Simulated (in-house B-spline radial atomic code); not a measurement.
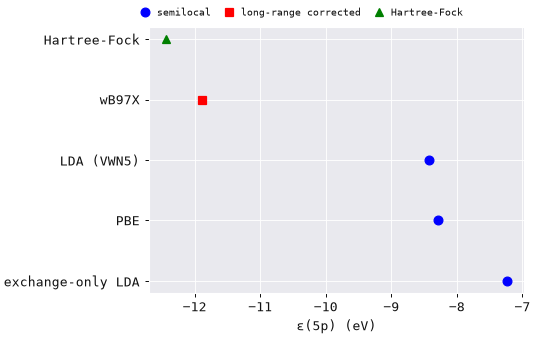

Atomic xenon (Xe); electrons: [Kr] 4d10 5s2 5p6. All runs are non-relativistic, spin-polarised and spherical, computed with an in-house B-spline radial code. Hartree-Fock is the average over the configuration. The plot shows the eigenvalue (eV) of the 5p orbital by 5 methods.

Q: How much do the methods differ, and in which order?

A: The deepest is Hartree-Fock (−12.4) and the shallowest exchange-only LDA (−7.23), a spread of 5.21 eV. In order (eV): Hartree-Fock (−12.4), wB97X (−11.9), LDA (VWN5) (−8.43), PBE (−8.29), exchange-only LDA (−7.23). On the whole, exact exchange removes self-interaction and deepens occupied levels.

Cost: 5 timed runs behind this took 0.19 to 1.6 s of wall time each (median 0.3 s), on one thread (processor not recorded).
